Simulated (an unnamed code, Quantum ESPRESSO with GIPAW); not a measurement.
# Telling kinds of phosphorus apart in CaP₄O₁₁ glass

The model of phosphate glass has 32 atoms (Ca₂P₈O₂₂). It was melted and quenched by classical molecular dynamics and then relaxed with PBE. Each point is one P atom, with its shielding from a GIPAW calculation (PBE, Quantum ESPRESSO), turned into a shift against 85 % H₃PO₄ in water by a line through measured crystals, and the mean angle at its bridging oxygens. Qⁿ stands for a tetrahedron with n bridging oxygens.

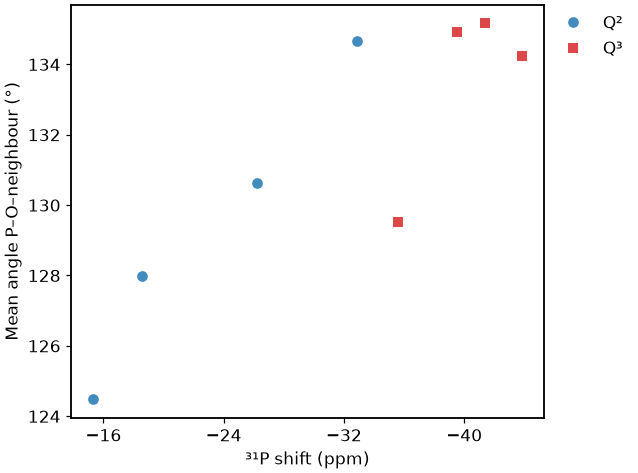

Q² averages −23.2 ppm and Q³ −40.1 ppm. The two don't overlap on this axis. Within each kind the shift falls as the angle opens, by 1.60 ppm a degree (correlation −0.93). The cell is small and was quenched fast, so it shows how the kinds of atom differ, not how many of each a real glass holds.

Wall times in the study that this comes from, which may hold more runs than are used here (PBE, CaP4O11, 32 atoms, k-mesh 2×2×2), on shared hosts:

| program | run | cutoff | hardware | wall time |
| --- | --- | --- | --- | --- |
| unnamed code | cell relaxation | 420 eV | 4 threads of Arm Neoverse V2 | 6 min |
| unnamed code | SCF and fields at the nuclei | 420 eV | 4 threads of Arm Neoverse V2 | 17 s |

Each time is that of one step. Some steps read the files of earlier runs, which need not all be listed here.

[This study's Quantum ESPRESSO runs used a patched development version (8.0dev).]
